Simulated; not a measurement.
# TiReS3: one candidate of a structure search

The task: take a trial cell of TiReS3 to zero force and stress.

Method: DFT PBE, scalar-relativistic, plane waves, PAW.

1 further run of the same task is left out (it didn't finish).

## 1. Starting point

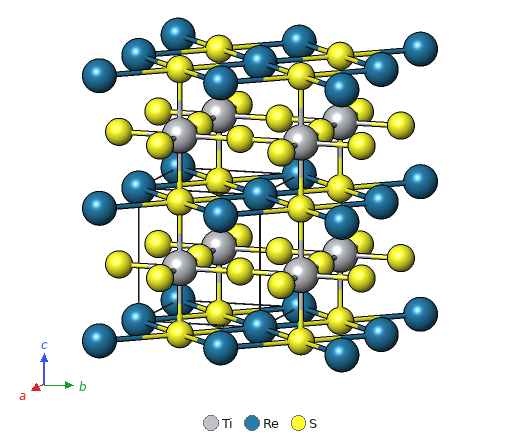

Start, viewed slightly off an axis; titanium light grey, rhenium blue, sulfur yellow. 2×2×2 cells are drawn. Atoms on the faces are drawn again on the opposite ones.

As a file:

```
CELL_PARAMETERS angstrom
4.34285 0.00000 0.00000
0.00000 4.48294 0.00000
0.00000 0.00000 4.71942
ATOMIC_POSITIONS crystal
Ti 0.50000 0.50000 0.50000
Re 0.00000 0.00000 0.00000
S 0.00000 0.50000 0.50000
S 0.50000 0.50000 0.00000
S 0.50000 0.00000 0.50000
```

The cell is invented: species swapped into a database cell of TiPbO3 (Pmmm, No. 47), with Re on the Pb sites and S on the O sites. Lengths come from tabulated atomic sizes and are only a guess.

## 2. Probe: one point on a coarse mesh

Contents of input.yaml:

```yaml
crystal:
  lattice:
    - [4.34284982, 0.0, 0.0]
    - [0.0, 4.48294175, 0.0]
    - [0.0, 0.0, 4.71941689]
  atoms:
    - { symbol: Ti, position: [0.5, 0.5, 0.5], spin: 1.0 }
    - { symbol: Re, position: [0.0, 0.0, 0.0], spin: 1.0 }
    - { symbol: S, position: [0.0, 0.5, 0.5] }
    - { symbol: S, position: [0.5, 0.5, 0.0] }
    - { symbol: S, position: [0.5, 0.0, 0.5] }
basis:
  ecutwfc: 420
kpoints:
  mp_grid: { grid: [4, 4, 4] }
hamiltonian:
  xc: pbe
scf:
  occupations: { method: gaussian, width: 0.1 }
  lower_state_search: "off"
output:
  forces: true
  stress: true
  eigenvalues: true
  populations: true
magnetization:
  spin_polarized: true
```

Launch:

```sh
> dft run input.yaml --threads 1 --pin off --max-ram 2560MiB --backend cpu --events-out ev --progress --plain --runs-dir out
```

The log of the run (excerpt; [...] marks lines left out):

```text
Warning: RAYON_NUM_THREADS=1 ignored (pool sized by the plan → 1); use --threads N
[...]
Pseudopotentials: kind: paw
Pseudopotential: Ti, paw, valence charge 12, recommended cutoff 420 eV (normal), Ti.paw
Pseudopotential: Re, paw, valence charge 15, recommended cutoff 420 eV (normal), Re.paw
Pseudopotential: S, paw, valence charge 6, recommended cutoff 420 eV (normal), S.paw
Functional definition: PBE
[...]
Crystal: 5 atoms, lattice volume = 91.881 Å³
Basis set: ecut = 420 eV, 1787 PW (Γ), exchange–correlation on 60×60×64 points (8 copies of the dense FFT grid, shifted against one another)
Bands: 29, of which v1, the nominal top of the filled ones, is band 23 counted from 1 (22 counted from 0)
Symmetry: 8 space group operations
[...]
  atom   1  Ti     0.00000000    -0.00000000     0.00000000
  atom   2  Re    -0.00000000     0.00000000     0.00000000
  atom   3  S      0.00000000     0.00000000     0.00000000
  atom   4  S      0.00000000    -0.00000000     0.00000000
  atom   5  S     -0.00000000    -0.00000000     0.00000000
[...]
--- Stress (GPa, compression-positive) ---
       15.571441       0.000000       0.000000
        0.000000      10.741125       0.000000
        0.000000       0.000000       7.085760
  P = ⅓ Tr σ = 11.1328 GPa (111.328 kbar)
--- Band table (eV; the first three rows and the last of 54) ---
[...]
--- Löwdin populations: 5 sites ---
  site symbol       q [e]    m [muB]
     0     Ti     11.5561     0.2588
     1     Re     14.1475     4.3655
     2      S      6.2840     0.0317
     3      S      6.4081    -0.0424
     4      S      6.3342     0.0099
  spilling = 0.006002 (of n_electrons = 45.000000)
```

Wall time 18 s (1 thread of Arm Neoverse V2, shared host); peak memory 0.43 GiB.

Site by site:

| atom | moment in the atom's sphere (μB) | Löwdin electrons |
| --- | --- | --- |
| Ti1 | 0.17 | 11.56 |
| Re2 | 3.79 | 14.15 |
| S3 | 0.04 | 6.28 |
| S4 | -0.02 | 6.41 |
| S5 | 0.02 | 6.33 |

The Löwdin counts miss 0.27 of the 45 electrons, which the atomic orbitals do not span, so they are no charges.

Read-out: pressure 11.1 GPa, largest force 0.00 eV/Å, gap on this mesh none (metal). A cheap, loose relaxation comes first.

## 3. Rough relaxation on the coarse mesh

input.yaml, as its differences from that of step 2:

```diff
@@ -27 +27,6 @@
   spin_polarized: true
+relax:
+  adjacent_minimum: "off"
+  f_tol: 0.04
+  max_steps: 70
+  cell: { stress_tol: 0.4 }
```

Launch:

```sh
> dft run input.yaml --threads 1 --pin off --max-ram 2560MiB --backend cpu --events-out ev --progress --plain --runs-dir out
```

The log of the run:

```text
Warning: RAYON_NUM_THREADS=1 ignored (pool sized by the plan → 1); use --threads N
Engine: dft, aarch64-unknown-linux-gnu
[... 5 set-up lines as earlier in the session ...]
  parameter kappa = 0.804
  parameter beta = 0.06672455060314922
  exchange = pbe_x(kappa = kappa, mu = beta*pi^2/3)
  correlation = pbe_c(beta = beta)
Crystal: 5 atoms, lattice volume = 91.881 Å³
Basis set: ecut = 420 eV, 1787 PW (Γ), exchange–correlation on 60×60×64 points (8 copies of the dense FFT grid, shifted against one another)
Bands: 29, of which v1, the nominal top of the filled ones, is band 23 counted from 1 (22 counted from 0)
[... 1 set-up line as earlier in the session ...]
Space group: Pmmm (ITA 47), of the structure as read, at distance tolerance 4.5e-5 Å
Magnetic group: BNS 47.249 (UNI 347), of the structure as read, at distance tolerance 4.5e-5 Å
k-points: 27 of 64
Non-local potential: Ti, projectors of the file, l = 0: 3, l = 1: 2, l = 2: 3, l = 3: 1
Non-local potential: Re, projectors of the file, l = 0: 3, l = 1: 2, l = 2: 2, l = 3: 1
Non-local potential: S, projectors of the file, l = 0: 2, l = 1: 2, l = 2: 2
PAW form: soft (Blöchl's): semilocal exchange-correlation on the pseudo side does not see the compensation charge
PAW one-centre angular grid: Ti, 590 points (default); XC on 64 Gauss nodes
PAW one-centre angular grid: Re, 590 points (default); XC on 64 Gauss nodes
PAW one-centre angular grid: S, 110 points (default); XC on 64 Gauss nodes
Initial density: superposition of atomic densities (chi_scale 0.1, normalization cell, long waves kept (reshape's long-wave potential 0.01 eV rms))
Starting moments: Σ|m| = 2 μB on 2 of 5 sites
Initial wavefunctions: pseudopotential atomic-orbital guess
Functional: x = pbe(κ = 0.804, μ = 0.2195149727645171), c = pbe(β = 0.06672455060314922)
SCF iter   1: F=—  HF=-16079.508675 eV  |F-HF|=—  |Δ(HF+E_count)|=         —  Δρ=1.38e-1 (↑1.38e-1 ↓1.20e-1)  dr2=1.78e2  dr2_m=3.80e-1  M=1.081 μB ∫|m|=1.162 μB  β_m=0.30  ethr=3.10e-3  ⟨swp⟩=5.3  Hψ=6099  notcnv=0
preconditioner: auto → Kerker (q_TF=auto, 2.422 Å⁻¹)  [metal: Δε(μ)=0.008 eV  Ē_g=7.178 eV  σ=0.100 eV  W_gap=0.05  n_scr=26 (ndim 8)  ℏωp=20.9 eV  f_vac=0.000  D(μ)=4.19/eV (n_scr^D=30)]
spin=Collinear: Kerker preconditioning applied to the charge; magnetization (m = ρ↑ − ρ↓) channel mixes plain (no charge-response kernel on spin).
SCF iter   2: F=—  HF=-16072.996651 eV  |F-HF|=—  |Δ(HF+E_count)|=    6.51e0  Δρ=7.94e-2 (↑7.94e-2 ↓4.68e-2)  dr2=1.86e1  dr2_m=5.83e-1  M=0.712 μB ∫|m|=0.801 μB  β_m=0.30  ethr=3.10e-3  ⟨swp⟩=3.9  Hψ=3852  notcnv=0  defer=82
SCF iter   3: F=—  HF=-16070.691361 eV  |F-HF|=—  |Δ(HF+E_count)|=    2.31e0  Δρ=4.91e-2 (↑4.91e-2 ↓2.17e-2)  dr2=4.30e0  dr2_m=2.69e-1  M=1.008 μB ∫|m|=1.074 μB  β_m=0.30  ethr=3.10e-3  ⟨swp⟩=3.1  Hψ=3582  notcnv=0  defer=55
SCF iter   4: F=—  HF=-16070.273146 eV  |F-HF|=—  |Δ(HF+E_count)|=   4.18e-1  Δρ=3.16e-2 (↑2.24e-2 ↓3.16e-2)  dr2=6.08e0  dr2_m=9.62e-2  M=1.798 μB ∫|m|=1.953 μB  β_m=0.30  ethr=3.10e-3  ⟨swp⟩=6.1  Hψ=11300  notcnv=0  defer=2
automatic band count: the SCF goes on with 34 bands, as 29 were too few: the levels above may hold too much charge
SCF iter   5: F=—  HF=-16070.172119 eV  |F-HF|=—  |Δ(HF+E_count)|=   1.01e-1  Δρ=2.91e-2 (↑2.18e-2 ↓2.91e-2)  dr2=3.99e0  dr2_m=1.13e-1  M=1.997 μB ∫|m|=2.222 μB  β_m=0.30  ethr=3.10e-3  ⟨swp⟩=2.0  Hψ=2612  notcnv=0  defer=47
SCF iter   6: F=—  HF=-16069.922981 eV  |F-HF|=—  |Δ(HF+E_count)|=   2.49e-1  Δρ=1.28e-2 (↑1.25e-2 ↓1.28e-2)  dr2=1.61e-2  dr2_m=1.30e-1  M=1.927 μB ∫|m|=2.092 μB  β_m=0.30  ethr=3.10e-3  ⟨swp⟩=2.0  Hψ=2414  notcnv=0  defer=47
SCF iter   7: F=—  HF=-16069.974376 eV  |F-HF|=—  |Δ(HF+E_count)|=   5.14e-2  Δρ=1.31e-2 (↑1.31e-2 ↓1.21e-2)  dr2=1.52e-2  dr2_m=1.29e-1  M=2.140 μB ∫|m|=2.307 μB  β_m=0.30  ethr=3.57e-5  ⟨swp⟩=2.2  Hψ=3209  notcnv=0  defer=171
SCF iter   8: F=—  HF=-16070.029609 eV  |F-HF|=—  |Δ(HF+E_count)|=   5.52e-2  Δρ=1.23e-2 (↑1.23e-2 ↓1.22e-2)  dr2=3.11e-2  dr2_m=1.21e-1  M=2.344 μB ∫|m|=2.546 μB  β_m=0.30  ethr=3.38e-5  ⟨swp⟩=2.0  Hψ=2655  notcnv=0  defer=171
SCF iter   9: F=—  HF=-16070.082263 eV  |F-HF|=—  |Δ(HF+E_count)|=   5.27e-2  Δρ=1.45e-2 (↑1.14e-2 ↓1.45e-2)  dr2=5.55e-2  dr2_m=1.38e-1  M=2.645 μB ∫|m|=2.831 μB  β_m=0.30  ethr=3.38e-5  ⟨swp⟩=1.7  Hψ=1825  notcnv=0  defer=171
SCF iter  10: F=—  HF=-16070.142000 eV  |F-HF|=—  |Δ(HF+E_count)|=   5.97e-2  Δρ=1.54e-2 (↑1.20e-2 ↓1.54e-2)  dr2=7.08e-2  dr2_m=1.55e-1  M=2.963 μB ∫|m|=3.127 μB  β_m=0.30  ethr=3.38e-5  ⟨swp⟩=1.7  Hψ=1855  notcnv=0  defer=172
SCF iter  11: F=—  HF=-16070.204674 eV  |F-HF|=—  |Δ(HF+E_count)|=   6.27e-2  Δρ=1.52e-2 (↑1.28e-2 ↓1.52e-2)  dr2=4.25e-2  dr2_m=1.62e-1  M=3.265 μB ∫|m|=3.406 μB  β_m=0.30  ethr=3.38e-5  ⟨swp⟩=1.6  Hψ=2118  notcnv=0  defer=173
SCF iter  12: F=—  HF=-16070.278794 eV  |F-HF|=—  |Δ(HF+E_count)|=   7.41e-2  Δρ=1.64e-2 (↑1.26e-2 ↓1.64e-2)  dr2=1.02e-1  dr2_m=1.73e-1  M=3.602 μB ∫|m|=3.716 μB  β_m=0.30  ethr=3.38e-5  ⟨swp⟩=1.5  Hψ=1968  notcnv=0  defer=174
SCF iter  13: F=—  HF=-16070.365489 eV  |F-HF|=—  |Δ(HF+E_count)|=   8.67e-2  Δρ=1.76e-2 (↑1.19e-2 ↓1.76e-2)  dr2=2.55e-1  dr2_m=1.71e-1  M=3.912 μB ∫|m|=4.009 μB  β_m=1.00  ethr=3.38e-5  ⟨swp⟩=1.5  Hψ=1878  notcnv=0  defer=176
SCF iter  14: F=—  HF=-16070.539416 eV  |F-HF|=—  |Δ(HF+E_count)|=   1.74e-1  Δρ=1.19e-2 (↑6.84e-3 ↓1.19e-2)  dr2=1.80e-1  dr2_m=6.36e-2  M=4.470 μB ∫|m|=4.549 μB  β_m=0.30  ethr=3.38e-5  ⟨swp⟩=2.0  Hψ=3330  notcnv=0  defer=176
SCF iter  15: F=—  HF=-16070.567706 eV  |F-HF|=—  |Δ(HF+E_count)|=   2.83e-2  Δρ=1.01e-2 (↑5.66e-3 ↓1.01e-2)  dr2=1.39e-1  dr2_m=4.43e-2  M=4.536 μB ∫|m|=4.617 μB  β_m=0.30  ethr=3.38e-5  ⟨swp⟩=1.3  Hψ=2041  notcnv=0  defer=171
Mixer restart at iter 15: flushing history
spin-set hold released at iteration 15 (site moments' squared step at or under half its running peak, from the soft ceiling on): the magnetisation degrees of freedom join the quasi-Newton model from the next iteration; the mixer history was flushed
SCF iter  16: F=—  HF=-16070.577485 eV  |F-HF|=—  |Δ(HF+E_count)|=   9.78e-3  Δρ=7.23e-3 (↑5.41e-3 ↓7.23e-3)  dr2=4.64e-2  dr2_m=2.96e-2  M=4.575 μB ∫|m|=4.649 μB  β_m=0.65  ethr=3.38e-5  ⟨swp⟩=2.1  Hψ=2449  notcnv=0  defer=171
SCF iter  17: F=—  HF=-16070.610282 eV  |F-HF|=—  |Δ(HF+E_count)|=   3.28e-2  Δρ=2.73e-3 (↑1.95e-3 ↓2.73e-3)  dr2=3.13e-2  dr2_m=1.66e-3  M=4.651 μB ∫|m|=4.739 μB  β_m=0.61  ethr=3.38e-5  ⟨swp⟩=2.0  Hψ=3162  notcnv=0  defer=171
SCF iter  18: F=—  HF=-16070.610450 eV  |F-HF|=—  |Δ(HF+E_count)|=   1.68e-4  Δρ=1.51e-3 (↑1.51e-3 ↓9.57e-4)  dr2=5.15e-3  dr2_m=4.51e-4  M=4.682 μB ∫|m|=4.759 μB  β_m=0.57  ethr=3.38e-5  ⟨swp⟩=2.6  Hψ=3117  notcnv=0  defer=178
SCF iter  19: F=—  HF=-16070.610449 eV  |F-HF|=—  |Δ(HF+E_count)|=   1.13e-6  Δρ=4.01e-4 (↑2.96e-4 ↓4.01e-4)  dr2=5.16e-4  dr2_m=4.33e-5  M=4.684 μB ∫|m|=4.768 μB  β_m=0.78  ethr=1.14e-5  ⟨swp⟩=2.3  Hψ=2364  notcnv=0  defer=179
SCF iter  20: F=—  HF=-16070.610618 eV  |F-HF|=—  |Δ(HF+E_count)|=   1.69e-4  Δρ=1.17e-4 (↑9.87e-5 ↓1.17e-4)  dr2=4.92e-5  dr2_m=3.51e-6  M=4.684 μB ∫|m|=4.769 μB  β_m=0.83  ethr=1.15e-6  ⟨swp⟩=2.2  Hψ=2309  notcnv=0  defer=179
SCF iter  21: F=—  HF=-16070.610643 eV  |F-HF|=—  |Δ(HF+E_count)|=   2.44e-5  Δρ=3.82e-5 (↑3.82e-5 ↓3.16e-5)  dr2=5.03e-6  dr2_m=4.43e-7  M=4.685 μB ∫|m|=4.770 μB  β_m=0.92  ethr=1.09e-7  ⟨swp⟩=2.0  Hψ=2426  notcnv=0  defer=180
SCF iter  22: F=—  HF=-16070.610645 eV  |F-HF|=—  |Δ(HF+E_count)|=   1.84e-6  Δρ=1.34e-5 (↑1.34e-5 ↓1.23e-5)  dr2=4.49e-7  dr2_m=7.72e-8  M=4.685 μB ∫|m|=4.770 μB  β_m=0.96  ethr=1.12e-8  ⟨swp⟩=2.3  Hψ=2352  notcnv=0  defer=180
iter 23 did not close the SCF: its close was put off until two iterations running show no level that it waits for move by more than its bar (scf_convergence_deferred on its scf_iter line)
SCF iter  23: F=-16070.610645 eV  HF=-16070.610645 eV  |F-HF|=5.18e-9  |Δ(HF+E_count)|=   2.31e-7  Δρ=2.75e-6 (↑2.65e-6 ↓2.75e-6)  dr2=2.56e-8  dr2_m=1.84e-9  M=4.685 μB ∫|m|=4.769 μB  β_m=0.98  ethr=2.22e-10  ⟨swp⟩=7.9  Hψ=8194  notcnv=0
iter 24 did not close the SCF: its close was put off until two iterations running show no level that it waits for move by more than its bar (scf_convergence_deferred on its scf_iter line)
SCF iter  24: F=-16070.610645 eV  HF=-16070.610645 eV  |F-HF|=2.66e-9  |Δ(HF+E_count)|=   1.43e-8  Δρ=1.34e-6 (↑1.34e-6 ↓8.84e-7)  dr2=5.56e-9  dr2_m=3.52e-10  M=4.685 μB ∫|m|=4.769 μB  β_m=0.98  ethr=5.70e-11  ⟨swp⟩=1.9  Hψ=4824  notcnv=0
SCF iter  25: F=-16070.610645 eV  HF=-16070.610645 eV  |F-HF|=8.91e-11  |Δ(HF+E_count)|=  5.89e-10  Δρ=3.70e-7 (↑2.81e-7 ↓3.70e-7)  dr2=5.77e-10  dr2_m=1.32e-11  M=4.685 μB ∫|m|=4.769 μB  ethr=1.24e-11  ⟨swp⟩=1.7  Hψ=4310  notcnv=0
SCF 1 converged in 25 iterations: F = -16070.610645 eV  dr2 = 5.77e-10
relax step   1: F+E_penalty+E_count = -16070.61064492 eV  Δ(F+E_penalty+E_count) = +0.000e0 eV  max|allowed force component| = 2.483e-28 eV/Å  Δτ_max = 0.0000 Å  P = +11.133 GPa  Ω = 91.881 Å³  (25 SCF iters, dr2 threshold 1.00e-7 eV, accepted)
[... 23 lines left out ...]
relax step   2: F+E_penalty+E_count = -16070.97100624 eV  Δ(F+E_penalty+E_count) = -3.604e-1 eV  max|allowed force component| = 4.165e-29 eV/Å  Δτ_max = 0.0000 Å  P = +1.797 GPa  Ω = 100.646 Å³  energy of the carried Pulay correction = -1.505e-3 eV  (11 SCF iters, dr2 threshold 5.00e-7 eV, accepted)
[... 18 lines left out ...]
relax step   3: F+E_penalty+E_count = -16070.99080951 eV  Δ(F+E_penalty+E_count) = -1.980e-2 eV  max|allowed force component| = 1.026e-29 eV/Å  Δτ_max = 0.0000 Å  P = +0.264 GPa  Ω = 102.468 Å³  energy of the carried Pulay correction = -1.804e-3 eV  (10 SCF iters, dr2 threshold 5.00e-7 eV, accepted)
[... 14 lines left out ...]
relax step   4: F+E_penalty+E_count = -16071.00007417 eV  Δ(F+E_penalty+E_count) = -9.265e-3 eV  max|allowed force component| = 1.041e-29 eV/Å  Δτ_max = 0.0000 Å  P = +0.096 GPa  Ω = 102.414 Å³  energy of the carried Pulay correction = -1.803e-3 eV  (8 SCF iters, dr2 threshold 5.00e-7 eV, accepted)
[... 12 lines left out ...]
relax step   5: F+E_penalty+E_count = -16071.00231311 eV  Δ(F+E_penalty+E_count) = -2.239e-3 eV  max|allowed force component| = 4.891e-30 eV/Å  Δτ_max = 0.0000 Å  P = +0.120 GPa  Ω = 102.414 Å³  stress off target by 3.85e-1 GPa  SCF on the basis re-selected at this cell (its energy is not comparable with the rows above)  (6 SCF iters)
basis re-selected at this cell: Δ(F+E_penalty+E_count) = -2.239e-3 eV, ΔP = +0.024 GPa vs the last step (what re-selecting the basis moved, of the pressure what is left beyond the Pulay correction that the steps carried, after the strain that the cell walked since its last selection, with what the two solves' SCF thresholds leave and, on support functions, any second-order correction that the steps lacked; it is no measure of the basis error at this ecutwfc). The dense FFT grid was sized anew with the basis: this SCF ran on 32×32×32 points, the steps before it on 30×30×32, so part of this shift can come from that change (see relax.cell in the input reference). This SCF's stress stands 3.85e-1 GPa from its target on what of the cell is left free (relax.cell.stress_tol is 4.00e-1 GPa) and its largest allowed force component is 4.89e-30 eV/Å (relax.f_tol is 4.00e-2 eV/Å): within both
SCF converged after 6 iterations
Magnetization: 4.8219 μB (24.9109 up, 20.0891 down)
Absolute magnetization: 4.9392 μB (∫|ρ↑−ρ↓|, with the PAW one-centre terms)
Spin contamination: 0.2247 ħ² per cell (⟨S²⟩ above its minimum at these occupations)
Per-site moments (μB) at R_I (Å): [(0.15149807871299942, 0.9547112070516388), (4.106075474448217, 1.3520287682021606), (0.011740680082489104, 0.9547112070516388), (-0.03171665626717215, 0.983109303861493), (0.009136741362572804, 0.9573444005039433)]
Free energy (F): -16071.002313 eV
Harris-Foulkes:  -16071.002313 eV  (|F-HF|=4.18e-11)
Internal energy: -16070.978838 eV  (E = F + TS)
E sigma→0 (E₀):  -16070.990575 eV
Entropy (-TS):   -0.023476 eV (-4.695 meV/atom)
Fermi energy:    8.935133 eV
--- Per-component energies (eV) ---
  E_band       = -464.648569
  E_kinetic    = 1125.533314
  E_local      = -2834.677642  (includes V_loc(G=0)·N_el)
  E_nonlocal   = 149.079040
  E_hartree    = 1052.952361
  E_xc         = -786.908915
  E_vxc        = -681.065518  (∫ρ·V_xc dr)
  E_paw        = -11508.897816  (= ΣΔE_a)
  E_vpaw       = -329.422251  (= ΣTr[D̂ρ^β])
  E_aug_tail   = 0.000039  (compensation charges beyond the density's cutoff)
  E_ewald      = -3268.059219
  E_smearing   = -0.023476  (= −TS)
  E_closure    = -0.000000  (closes the sum)
  Σ components = -16071.002313   (vs F -16071.002313, Δ=0.00e0)
--- Forces (eV/Å), atoms counted from 1 ---
  atom   1  Ti     0.00000000    -0.00000000     0.00000000
  atom   2  Re    -0.00000000     0.00000000     0.00000000
  atom   3  S      0.00000000     0.00000000     0.00000000
  atom   4  S     -0.00000000     0.00000000     0.00000000
  atom   5  S     -0.00000000    -0.00000000     0.00000000
  max |Σ_I F_I| component: 7.10e-30 eV/Å
--- Stress (GPa, compression-positive) ---
        0.385361      -0.000000       0.000000
       -0.000000       0.227192       0.000000
        0.000000       0.000000      -0.253110
  P = ⅓ Tr σ = 0.1198 GPa (1.198 kbar)
--- Band table (eV; the first three rows and the last of 54) ---
  k-point 0 ↑: bands = ["-72.2103", "-48.5180", "-34.3532", "-34.3515", "-34.3308", "-24.8159", "-24.8035", "-24.8026", "-4.8448", "-3.0266", "-2.9971", "4.5158", "4.6685", "4.6859", "6.6497", "6.7517", "6.7619", "6.7639", "6.7768", "7.3072", "7.5481", "7.5517", "7.5629", "8.3338", "8.3916", "8.3945", "8.9813", "9.0464", "9.0539", "10.4568", "10.5818", "15.5787", "16.2477", "16.2606"]
[... 3 lines left out ...]
--- Relaxed structure (4 steps of the walk, 4 accepted, 1 SCFs on fresh bases) ---
  F+E_penalty+E_count = -16071.00231311 eV   max|allowed force component| = 4.891e-30 eV/Å   (the final SCF, on the basis selected at the relaxed cell)
  cell:  # Å, volume = 102.4142 Å³
    - [4.628902822068551, -5.9313814936189856e-33, 7.74082593116952e-87]
    - [-6.888052733070528e-33, 4.64166982062518, -1.1480110860958013e-33]
    - [8.412030384718993e-87, -1.2085686613322085e-33, 4.766590564176935]
  atoms:
    - { symbol: Ti, position: [0.5, 0.5, 0.5] }
    - { symbol: Re, position: [-2.5501514413983554e-33, -4.00614099690476e-34, 0.0] }
    - { symbol: S, position: [1.3355073684926043e-33, 0.5, 0.5] }
    - { symbol: S, position: [0.5, 0.5, 2.1382117680737565e-50] }
    - { symbol: S, position: [0.5, -4.6183394870483794e-35, 0.5] }
--- Löwdin populations: 5 sites ---
  site symbol       q [e]    m [muB]
     0     Ti     11.4015     0.2142
     1     Re     14.1115     4.6185
     2      S      6.4027    -0.0005
     3      S      6.4388    -0.0581
     4      S      6.4065    -0.0038
  spilling = 0.005310 (of n_electrons = 45.000000)
```

Run time: 55 s. Hardware: 1 thread of Arm Neoverse V2, shared host; peak memory 0.48 GiB.

Relaxation path:

```csv
step,E - E(step 1) (eV/cell),largest force component (eV/Å),pressure (GPa),volume (Å³)
1,0.0000,0.0000,11.13,91.88
2,-0.3604,0.0000,1.80,100.65
3,-0.3802,0.0000,0.26,102.47
4,-0.3894,0.0000,0.10,102.41
5,-0.3917,0.0000,0.12,102.41
```

Step 1 is the start. Step 5 repeats the geometry before it on a plane-wave basis chosen anew for that cell, so its energy need not be comparable with the rows above.

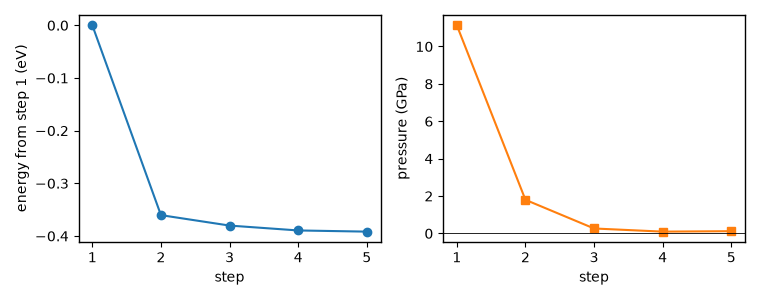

Energy and pressure along the relaxation.

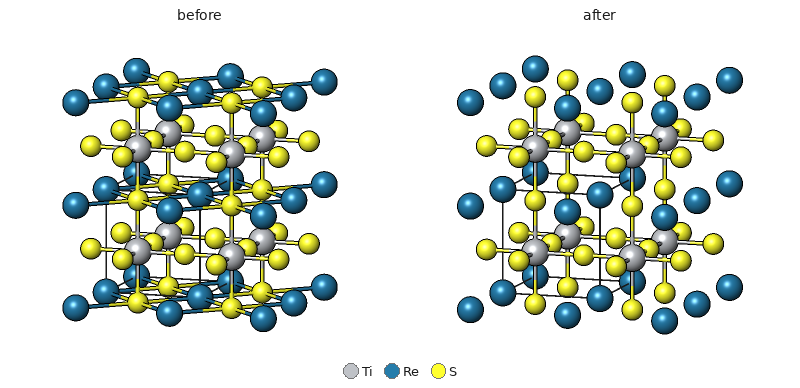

Before and after, at one scale.

|  | before | after | change |
| --- | --- | --- | --- |
| a (Å) | 4.343 | 4.629 | +6.6 % |
| b (Å) | 4.483 | 4.642 | +3.5 % |
| c (Å) | 4.719 | 4.767 | +1.0 % |
| volume (Å³/atom) | 18.38 | 20.48 | +11.5 % |
| shortest distance (Å) | 2.171 | 2.314 | +6.6 % |
| space group (0.01 Å) | Pmmm | Pmmm | same |

Forces and stress were held to the start's 8 operations: a distortion of lower symmetry was not tested.

Per atom:

| atom | moment in the atom's sphere (μB) | Löwdin electrons |
| --- | --- | --- |
| Ti1 | 0.15 | 11.40 |
| Re2 | 4.11 | 14.11 |
| S3 | 0.01 | 6.40 |
| S4 | -0.03 | 6.44 |
| S5 | 0.01 | 6.41 |

The Löwdin counts miss 0.24 of the 45 electrons, which the atomic orbitals do not span, so they are no charges.

[end of part 1 of 2]
